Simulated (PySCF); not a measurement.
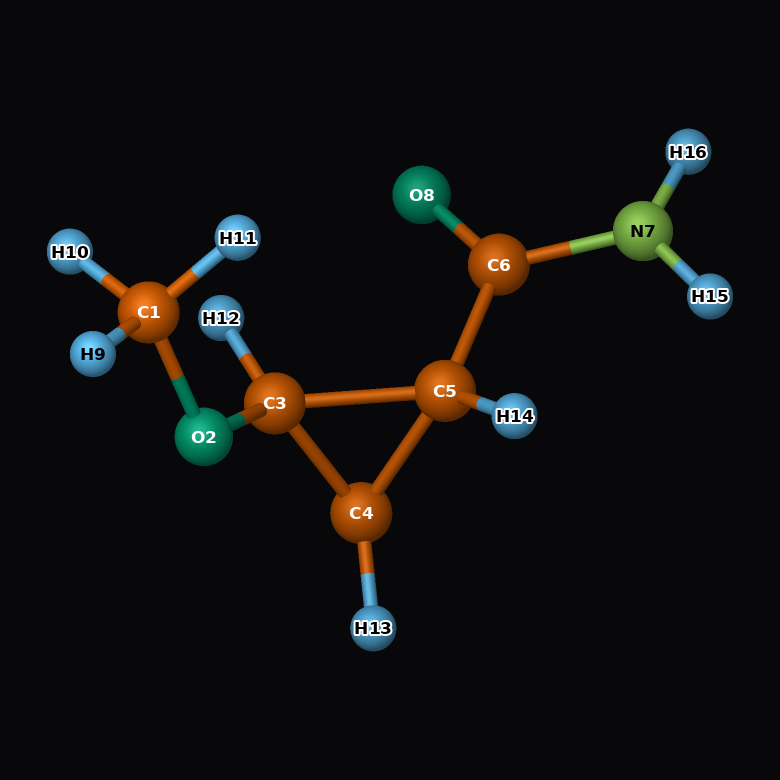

The species is neutral and a spin doublet. The computed structure is the end point of a GFN2-xTB optimisation. No frequency run is at hand to confirm it as a minimum. Level of theory: UKS B3LYP, pcH-1 on C H N O, non-relativistic (PySCF 2.14.0). Fermi-contact and spin-dipolar terms alone, no spin-orbit part.

Question: Which nucleus has the largest dipolar (anisotropic) hyperfine coupling?

Answer: 13C at C4: principal values −72.1, −69.4, 141.5 MHz.

List the isotropic and dipolar parts for the nuclei with the largest dipolar parts, one of each equivalent set.

```csv
atom,isotope,a_iso (MHz),dipolar part (MHz)
C4,13C,297.1,"−72.1, −69.4, 141.5"
H13,1H,−19.6,"−32.3, −4.2, 36.6"
C5,13C,−17.5,"−8.4, −3.5, 11.8"
H12,1H,79.3,"−7.2, −2.8, 10.0"
C6,13C,46.0,"−4.7, −4.1, 8.9"
H14,1H,47.5,"−6.8, −1.5, 8.2"
O2,17O,−25.4,"−7.1, 2.5, 4.6"
C3,13C,−2.0,"−4.3, 1.5, 2.8"
```

Time and hardware: the PySCF run behind this (16 atoms in its input) needed 69 s of wall time on one thread of Arm Neoverse V1, with a peak memory of 1 GiB. The host was shared with other jobs.
